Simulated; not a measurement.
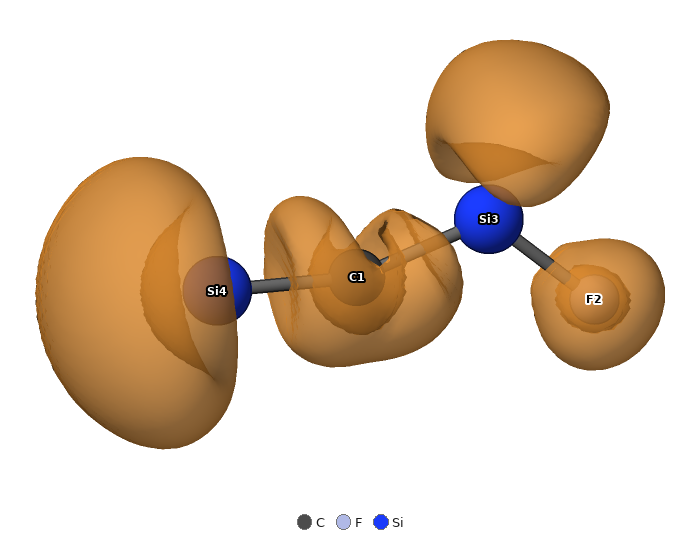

The picture shows: CFSi2 (SMILES F[Si]=C=[Si]) (doublet). Isosurface of the electron localisation function at 0.75 (orange), seen at a tilt. Core shells and regions of very low density are left out.

Geometry: B3LYP/6-31G*.

Level of theory: isolated molecule in a Gaussian basis; Kohn-Sham density functional theory, functional PBE0.

```xyz
4

C     0.1955    0.6737    0.3996
F    -0.7422   -0.2759   -2.1828
Si    0.1214   -0.5212   -0.8366
Si    0.5797    1.4790    1.8390
```

Question: What do the ELF domains correspond to?

Answer: The surface consists of one region on C in which the atom's valence shell and bonds are merged, two lobes on Si, pointing away from the bonds (non-bonding electrons) and one region wrapped around F (its lone pairs, merged into a ring or cap).

Values along some short contacts:
Si–F (1.62 Å): the ELF peaks at about 0.85 in the valence shell of F, 0.6 Å from its nucleus, and is about 0.55 at the midpoint. C–Si (1.69 Å): the ELF peaks at about 0.90 between the atoms: localised, covalent bonding.

Cost: the run behind this (4 atoms in its input) took 43 s of wall time on one thread of AMD EPYC (Zen 3). The command was `dft run input.yaml --threads 1 --pin off --max-ram 2610MiB --events-out events.jsonl --progress --plain --runs-dir runs`. The host was shared, so the time is rough. The program was a development build.
